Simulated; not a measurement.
# Geometry relaxation of Zn16Sn17P32 (charge +1) (part 1 of 3)

System: Zn16Sn17P32 (defect cell, 65 atoms in the cell, total charge +1).
Method: DFT, PBEsol, PAW, plane waves.

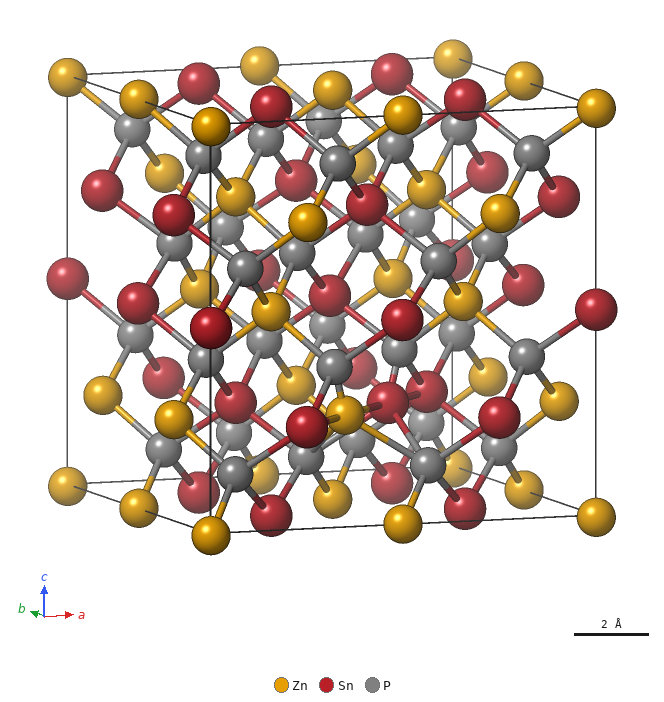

The starting structure (ball-and-stick view of the cell of the calculation, seen slightly off an axis). An atom can appear more than once, as a periodic image.

### Input file
```yaml
crystal:
  lattice:
    - [11.243826, -0.000237, -0.000050]
    - [-0.000237, 11.243826, -0.000050]
    - [-0.000050, -0.000050, 11.280960]
  atoms:
    - { symbol: Zn, position: [0.000377, 0.996679, 0.994874] }
    - { symbol: Zn, position: [0.000252, 0.500003, 0.001182] }
    - { symbol: Zn, position: [0.499306, 0.998680, 0.000448] }
    - { symbol: Zn, position: [0.503953, 0.501585, 0.000592] }
    - { symbol: Zn, position: [0.997976, 0.248737, 0.248231] }
    - { symbol: Zn, position: [0.001124, 0.753260, 0.246710] }
    - { symbol: Zn, position: [0.409141, 0.159941, 0.251383], spin: 0.167 }
    - { symbol: Zn, position: [0.502222, 0.750994, 0.249023] }
    - { symbol: Zn, position: [0.252531, 0.998943, 0.748808] }
    - { symbol: Zn, position: [0.251690, 0.499986, 0.751435] }
    - { symbol: Zn, position: [0.751552, 0.998257, 0.748557] }
    - { symbol: Zn, position: [0.746784, 0.499303, 0.746840] }
    - { symbol: Zn, position: [0.249876, 0.248175, 0.500938] }
    - { symbol: Zn, position: [0.250946, 0.750918, 0.495823] }
    - { symbol: Zn, position: [0.750104, 0.252329, 0.503012] }
    - { symbol: Zn, position: [0.752067, 0.747722, 0.499535] }
    - { symbol: Sn, position: [0.000469, 0.996978, 0.502458] }
    - { symbol: Sn, position: [0.998910, 0.502398, 0.502005] }
    - { symbol: Sn, position: [0.498420, 0.999937, 0.499416] }
    - { symbol: Sn, position: [0.496420, 0.500556, 0.498615] }
    - { symbol: Sn, position: [0.250352, 0.999246, 0.248566] }
    - { symbol: Sn, position: [0.250510, 0.497376, 0.248350] }
    - { symbol: Sn, position: [0.751133, 0.002231, 0.249245] }
    - { symbol: Sn, position: [0.746709, 0.498309, 0.252945] }
    - { symbol: Sn, position: [0.251172, 0.250310, 0.001962] }
    - { symbol: Sn, position: [0.247491, 0.746640, 0.998930] }
    - { symbol: Sn, position: [0.753506, 0.248793, 0.996623] }
    - { symbol: Sn, position: [0.750827, 0.750964, 0.998657] }
    - { symbol: Sn, position: [0.998650, 0.252531, 0.747794] }
    - { symbol: Sn, position: [0.998872, 0.752060, 0.747481] }
    - { symbol: Sn, position: [0.499466, 0.249682, 0.751327] }
    - { symbol: Sn, position: [0.501012, 0.748695, 0.750006] }
    - { symbol: Sn, position: [0.587510, 0.340977, 0.251644], spin: 0.167 }
    - { symbol: P, position: [0.111048, 0.125779, 0.124359] }
    - { symbol: P, position: [0.111046, 0.624012, 0.124893] }
    - { symbol: P, position: [0.611606, 0.124940, 0.123895], spin: 0.167 }
    - { symbol: P, position: [0.613371, 0.624843, 0.125514] }
    - { symbol: P, position: [0.137055, 0.125073, 0.625724] }
    - { symbol: P, position: [0.138955, 0.624298, 0.627313] }
    - { symbol: P, position: [0.638641, 0.123685, 0.622275] }
    - { symbol: P, position: [0.635316, 0.625586, 0.627043] }
    - { symbol: P, position: [0.388562, 0.376674, 0.124436], spin: 0.167 }
    - { symbol: P, position: [0.386592, 0.874776, 0.123082] }
    - { symbol: P, position: [0.889398, 0.375384, 0.123850] }
    - { symbol: P, position: [0.885584, 0.873955, 0.125077] }
    - { symbol: P, position: [0.373183, 0.137068, 0.373688], spin: 0.167 }
    - { symbol: P, position: [0.376320, 0.634467, 0.377980] }
    - { symbol: P, position: [0.872703, 0.137652, 0.376451] }
    - { symbol: P, position: [0.875845, 0.635612, 0.373121] }
    - { symbol: P, position: [0.123514, 0.363407, 0.375538] }
    - { symbol: P, position: [0.126070, 0.862593, 0.375420] }
    - { symbol: P, position: [0.625207, 0.361188, 0.377919], spin: 0.167 }
    - { symbol: P, position: [0.624981, 0.863832, 0.376103] }
    - { symbol: P, position: [0.372184, 0.112166, 0.874166] }
    - { symbol: P, position: [0.372993, 0.615212, 0.873986] }
    - { symbol: P, position: [0.875956, 0.112439, 0.876504] }
    - { symbol: P, position: [0.872480, 0.612319, 0.880373] }
    - { symbol: P, position: [0.362990, 0.370294, 0.625051] }
    - { symbol: P, position: [0.365656, 0.876383, 0.626701] }
    - { symbol: P, position: [0.862181, 0.368207, 0.624794] }
    - { symbol: P, position: [0.861797, 0.875146, 0.623644] }
    - { symbol: P, position: [0.125085, 0.384742, 0.871447] }
    - { symbol: P, position: [0.126832, 0.886478, 0.875811] }
    - { symbol: P, position: [0.624507, 0.386508, 0.873569] }
    - { symbol: P, position: [0.624390, 0.887673, 0.873293] }
  symmetry: { detect: false }
kpoints:
  mp_grid: { grid: [1, 1, 1], shift: [0.25, 0.25, 0.25] }
hamiltonian:
  xc: pbesol
total_charge: 1
magnetization:
  spin_polarized: true
scf:
  occupations: { method: fermi_dirac, width: 0.01 }
relax:
  f_tol: 0.03
  max_steps: 80
  escape_saddle: false
  adjacent_minimum: "off"
output:
  forces: true
  eigenvalues: true
  populations: true
  charged_corrections: { epsilon: 10 }
  write_density: true
  write_potential: true
  elf: true
  volumetric_format: npy
```

Hardware: 1 × NVIDIA H100 80GB HBM3, 4 threads of AMD EPYC, 65 GiB of memory available, shared host.

Run as:
```bash
dft run in.yaml --threads 4 --pin off --max-ram 61750MiB --runs-dir r --events-out ev --progress --plain --backend cuda --devices 0, --max-vram 37GiB
```

### The program's output
```
Pseudopotentials: kind: paw
Functional definition: PBEsol
  exchange = pbesol_x
  correlation = pbesol_c
Crystal: 65 atoms, lattice volume = 1426.180 Å³
Basis set: ecut = 420 eV, 27897 PW (Γ), exchange–correlation on 160×160×160 points (8 copies of the dense FFT grid, shifted against one another)
Bands: 361, of which v1, the nominal top of the filled ones, is band 295 counted from 1 (294 counted from 0)
Symmetry: 1 space group operations
k-points: 1
Non-local potential: Zn, projectors of the file, l = 0: 2, l = 1: 2, l = 2: 3, l = 3: 1
Non-local potential: Sn, projectors of the file, l = 0: 2, l = 1: 2, l = 2: 2, l = 3: 2
Non-local potential: P, projectors of the file, l = 0: 2, l = 1: 2, l = 2: 2
PAW form: soft (Blöchl's): semilocal exchange-correlation on the pseudo side does not see the compensation charge
PAW frozen core: Zn, regenerated for the run's functional, and the local potential with it (the file was generated under x = pbe(κ = 0.804, μ = 0.2195149727645171), c = pbe(β = 0.06672455060314922))
PAW frozen core: Sn, regenerated for the run's functional, and the local potential with it (the file was generated under x = pbe(κ = 0.804, μ = 0.2195149727645171), c = pbe(β = 0.06672455060314922))
PAW frozen core: P, regenerated for the run's functional, and the local potential with it (the file was generated under x = pbe(κ = 0.804, μ = 0.2195149727645171), c = pbe(β = 0.06672455060314922))
PAW one-centre angular grid: Zn, 590 points (default); XC on 64 Gauss nodes
PAW one-centre angular grid: Sn, 590 points (default); XC on 64 Gauss nodes
PAW one-centre angular grid: P, 110 points (default); XC on 64 Gauss nodes
Initial density: superposition of atomic densities (chi_scale 0.1, normalization cell)
Starting moments: Σ|m| = 1.002 μB on 6 of 65 sites
Initial wavefunctions: pseudopotential atomic-orbital guess
Functional: x = pbesol(κ = 0.804, μ = 0.12345679012345678), c = pbesol(β = 0.046)
SCF iter   1: F=—  HF=-177318.795272 eV  |F-HF|=—  |Δ(HF+E_count)|=         —  Δρ=2.39e-2 (↑2.39e-2 ↓2.32e-2)  dr2=4.09e1  dr2_m=8.18e-2  M=0.710 μB ∫|m|=0.769 μB  β_m=0.30  ethr=3.10e-3  ⟨swp⟩=10.0  Hψ=4258  notcnv=0  defer=70
preconditioner: auto → Resta (q_TF=auto, 2.354 Å⁻¹)  ε∞=4.4  [insulator: Δε(μ)=0.035 eV  Ē_g=12.943 eV  σ=0.010 eV  W_gap=0.71  n_scr=304 (ndim 8)  ℏωp=23.7 eV  f_vac=0.000  D(μ)=24.79/eV (n_scr^D=146)  ε∞_Penn≈4.4]
spin=Collinear: Resta preconditioning applied to the charge; magnetization (m = ρ↑ − ρ↓) channel mixes plain (no charge-response kernel on spin).
SCF iter   2: F=—  HF=-177310.717456 eV  |F-HF|=—  |Δ(HF+E_count)|=    8.08e0  Δρ=1.45e-2 (↑1.45e-2 ↓1.45e-2)  dr2=1.43e1  dr2_m=4.20e-2  M=0.815 μB ∫|m|=0.856 μB  β_m=0.30  ethr=3.10e-3  ⟨swp⟩=3.0  Hψ=1442  notcnv=0  defer=122
SCF iter   3: F=—  HF=-177306.767139 eV  |F-HF|=—  |Δ(HF+E_count)|=    3.95e0  Δρ=6.05e-3 (↑6.05e-3 ↓6.02e-3)  dr2=1.79e0  dr2_m=2.22e-2  M=0.842 μB ∫|m|=0.902 μB  β_m=0.30  ethr=2.44e-3  ⟨swp⟩=4.0  Hψ=1402  notcnv=0  defer=122
SCF iter   4: F=—  HF=-177306.399665 eV  |F-HF|=—  |Δ(HF+E_count)|=   3.67e-1  Δρ=2.81e-3 (↑2.77e-3 ↓2.81e-3)  dr2=3.83e-1  dr2_m=1.19e-2  M=0.909 μB ∫|m|=0.975 μB  β_m=0.30  ethr=3.05e-4  ⟨swp⟩=5.5  Hψ=1303  notcnv=0  defer=121
SCF iter   5: F=—  HF=-177306.380231 eV  |F-HF|=—  |Δ(HF+E_count)|=   1.94e-2  Δρ=1.28e-3 (↑1.21e-3 ↓1.28e-3)  dr2=7.52e-2  dr2_m=6.58e-3  M=0.947 μB ∫|m|=1.001 μB  β_m=0.30  ethr=6.51e-5  ⟨swp⟩=3.5  Hψ=1332  notcnv=0  defer=121
SCF iter   6: F=—  HF=-177306.387339 eV  |F-HF|=—  |Δ(HF+E_count)|=   7.11e-3  Δρ=7.30e-4 (↑6.02e-4 ↓7.30e-4)  dr2=1.72e-2  dr2_m=3.53e-3  M=0.963 μB ∫|m|=1.016 μB  β_m=0.30  ethr=1.28e-5  ⟨swp⟩=5.0  Hψ=1571  notcnv=0  defer=121
SCF iter   7: F=—  HF=-177306.387994 eV  |F-HF|=—  |Δ(HF+E_count)|=   6.55e-4  Δρ=5.20e-4 (↑4.91e-4 ↓5.20e-4)  dr2=5.06e-3  dr2_m=1.96e-3  M=0.974 μB ∫|m|=1.034 μB  β_m=0.30  ethr=2.92e-6  ⟨swp⟩=3.0  Hψ=1501  notcnv=0  defer=121
Mixer restart at iter 7: flushing history
spin-set hold released at iteration 7 (site moments contracting): the magnetisation degrees of freedom join the quasi-Newton model from the next iteration; the mixer history was flushed
SCF iter   8: F=—  HF=-177306.389291 eV  |F-HF|=—  |Δ(HF+E_count)|=   1.30e-3  Δρ=3.85e-4 (↑3.68e-4 ↓3.85e-4)  dr2=3.08e-3  dr2_m=1.06e-3  M=0.980 μB ∫|m|=1.045 μB  β_m=0.65  ethr=8.59e-7  ⟨swp⟩=2.5  Hψ=781  notcnv=0  defer=121
SCF iter   9: F=—  HF=-177306.392319 eV  |F-HF|=—  |Δ(HF+E_count)|=   3.03e-3  Δρ=8.28e-5 (↑8.28e-5 ↓7.22e-5)  dr2=2.41e-4  dr2_m=1.74e-5  M=0.992 μB ∫|m|=1.086 μB  β_m=0.82  ethr=5.24e-7  ⟨swp⟩=3.0  Hψ=1283  notcnv=0  defer=121
SCF iter  10: F=—  HF=-177306.392461 eV  |F-HF|=—  |Δ(HF+E_count)|=   1.42e-4  Δρ=3.26e-5 (↑3.11e-5 ↓3.26e-5)  dr2=5.39e-5  dr2_m=3.60e-6  M=0.993 μB ∫|m|=1.090 μB  β_m=0.86  ethr=4.09e-8  ⟨swp⟩=3.5  Hψ=1545  notcnv=0  defer=121
SCF iter  11: F=—  HF=-177306.392502 eV  |F-HF|=—  |Δ(HF+E_count)|=   4.16e-5  Δρ=2.18e-5 (↑1.68e-5 ↓2.18e-5)  dr2=1.39e-5  dr2_m=4.53e-7  M=0.993 μB ∫|m|=1.095 μB  β_m=0.70  ethr=3.82e-9  ⟨swp⟩=32.0  Hψ=11911  notcnv=0
SCF iter  12: F=—  HF=-177306.392492 eV  |F-HF|=—  |Δ(HF+E_count)|=   1.04e-5  Δρ=7.55e-6 (↑7.55e-6 ↓5.20e-6)  dr2=1.87e-6  dr2_m=1.46e-7  M=0.993 μB ∫|m|=1.095 μB  β_m=0.81  ethr=2.36e-9  ⟨swp⟩=16.0  Hψ=7952  notcnv=0
SCF iter  13: F=-177306.392492 eV  HF=-177306.392493 eV  |F-HF|=7.25e-7  |Δ(HF+E_count)|=   9.78e-7  Δρ=4.40e-6 (↑4.40e-6 ↓3.33e-6)  dr2=1.02e-6  dr2_m=2.70e-8  M=0.993 μB ∫|m|=1.094 μB  ethr=3.17e-10  ⟨swp⟩=13.5  Hψ=6965  notcnv=0
SCF 1 converged in 13 iterations: F = -177306.392492 eV  dr2 = 1.02e-6
  greatest PAW one-centre occupation: 1.005 electrons in one spin orbital (limit 2), on the Sn atom at site 32 (counted from 0), in its partial waves of l = 2
relax step   1: F+E_penalty+E_count = -177306.39249211 eV  Δ(F+E_penalty+E_count) = +0.000e0 eV  max|allowed force component| = 6.899e1 eV/Å  Δτ_max = 0.0000 Å  (13 SCF iters, dr2 threshold 2.25e-5 eV, accepted)
Initial density: handed on by an earlier stage of this run
Starting moments: Σ|m| = 1.002 μB on 6 of 65 sites; this step starts from the density that it was given
Initial wavefunctions: those handed on with the density
iter 1 solved again at ethr=1.34e-4 eV; its pass at ethr=3.10e-3 eV (dr2=7.88e-1 eV) is discarded
SCF iter   1: F=—  HF=-177328.475054 eV  |F-HF|=—  |Δ(HF+E_count)|=         —  Δρ=3.98e-3 (↑3.75e-3 ↓3.98e-3)  dr2=7.99e-1  dr2_m=2.03e-2  M=0.933 μB ∫|m|=0.996 μB  β_m=0.30  ethr=1.34e-4  ⟨swp⟩=2.5  Hψ=3846  notcnv=0  defer=112
preconditioner: auto → Resta (q_TF=auto, 2.354 Å⁻¹)  ε∞=4.1  [insulator: Δε(μ)=0.067 eV  Ē_g=13.439 eV  σ=0.010 eV  W_gap=0.93  n_scr=304 (ndim 8)  ℏωp=23.8 eV  f_vac=0.004  D(μ)=6.43/eV (n_scr^D=18)  ε∞_Penn≈4.1]
spin=Collinear: Resta preconditioning applied to the charge; magnetization (m = ρ↑ − ρ↓) channel mixes plain (no charge-response kernel on spin).
SCF iter   2: F=—  HF=-177328.328465 eV  |F-HF|=—  |Δ(HF+E_count)|=   1.47e-1  Δρ=2.52e-3 (↑2.39e-3 ↓2.52e-3)  dr2=2.59e-1  dr2_m=1.04e-2  M=0.978 μB ∫|m|=1.039 μB  β_m=0.51  ethr=1.34e-4  ⟨swp⟩=3.5  Hψ=1239  notcnv=0  defer=112
SCF iter   3: F=—  HF=-177328.274718 eV  |F-HF|=—  |Δ(HF+E_count)|=   5.37e-2  Δρ=7.61e-4 (↑7.61e-4 ↓7.35e-4)  dr2=2.81e-2  dr2_m=1.17e-3  M=0.996 μB ∫|m|=1.066 μB  β_m=0.51  ethr=4.39e-5  ⟨swp⟩=5.0  Hψ=1609  notcnv=0  defer=112
SCF iter   4: F=—  HF=-177328.270065 eV  |F-HF|=—  |Δ(HF+E_count)|=   4.65e-3  Δρ=3.65e-4 (↑3.65e-4 ↓3.03e-4)  dr2=3.67e-3  dr2_m=1.46e-4  M=0.997 μB ∫|m|=1.075 μB  β_m=0.57  ethr=4.78e-6  ⟨swp⟩=3.0  Hψ=1343  notcnv=0  defer=112
relax step   2: F+E_penalty+E_count = -177328.27044160 eV  Δ(F+E_penalty+E_count) = -2.188e1 eV  max|allowed force component| = 1.861e1 eV/Å  Δτ_max = 0.1949 Å  (7 SCF iters, dr2 threshold 1.00e-4 eV, accepted)
preconditioner: auto → Resta (q_TF=auto, 2.354 Å⁻¹)  ε∞=4.2  [insulator: Δε(μ)=0.132 eV  Ē_g=13.443 eV  σ=0.010 eV  W_gap=1.00  n_scr=304 (ndim 8)  ℏωp=23.9 eV  f_vac=0.004  D(μ)=0.27/eV (n_scr^D=0)  ε∞_Penn≈4.2]
spin=Collinear: Resta preconditioning applied to the charge; magnetization (m = ρ↑ − ρ↓) channel mixes plain (no charge-response kernel on spin).
relax step   3: F+E_penalty+E_count = -177335.53793261 eV  Δ(F+E_penalty+E_count) = -7.267e0 eV  max|allowed force component| = 6.324e0 eV/Å  Δτ_max = 0.1962 Å  (6 SCF iters, dr2 threshold 1.00e-4 eV, accepted)
preconditioner: auto → Resta (q_TF=auto, 2.354 Å⁻¹)  ε∞=4.2  [insulator: Δε(μ)=0.126 eV  Ē_g=13.422 eV  σ=0.010 eV  W_gap=1.00  n_scr=304 (ndim 8)  ℏωp=23.9 eV  f_vac=0.005  D(μ)=0.36/eV (n_scr^D=0)  ε∞_Penn≈4.2]
spin=Collinear: Resta preconditioning applied to the charge; magnetization (m = ρ↑ − ρ↓) channel mixes plain (no charge-response kernel on spin).
relax step   4: F+E_penalty+E_count = -177337.13864578 eV  Δ(F+E_penalty+E_count) = -1.601e0 eV  max|allowed force component| = 1.882e0 eV/Å  Δτ_max = 0.1988 Å  (6 SCF iters, dr2 threshold 1.00e-4 eV, accepted)
preconditioner: auto → Resta (q_TF=auto, 2.354 Å⁻¹)  ε∞=4.2  [insulator: Δε(μ)=0.126 eV  Ē_g=13.413 eV  σ=0.010 eV  W_gap=1.00  n_scr=304 (ndim 8)  ℏωp=23.9 eV  f_vac=0.005  D(μ)=0.36/eV (n_scr^D=0)  ε∞_Penn≈4.2]
spin=Collinear: Resta preconditioning applied to the charge; magnetization (m = ρ↑ − ρ↓) channel mixes plain (no charge-response kernel on spin).
```

Time and hardware: the PBEsol relaxation behind this (65 atoms in its input) took 35 s of wall time on one NVIDIA H100 GPU, with 4 threads of AMD EPYC 7R13. The machine was shared, so the time is rough. The program was a development build.
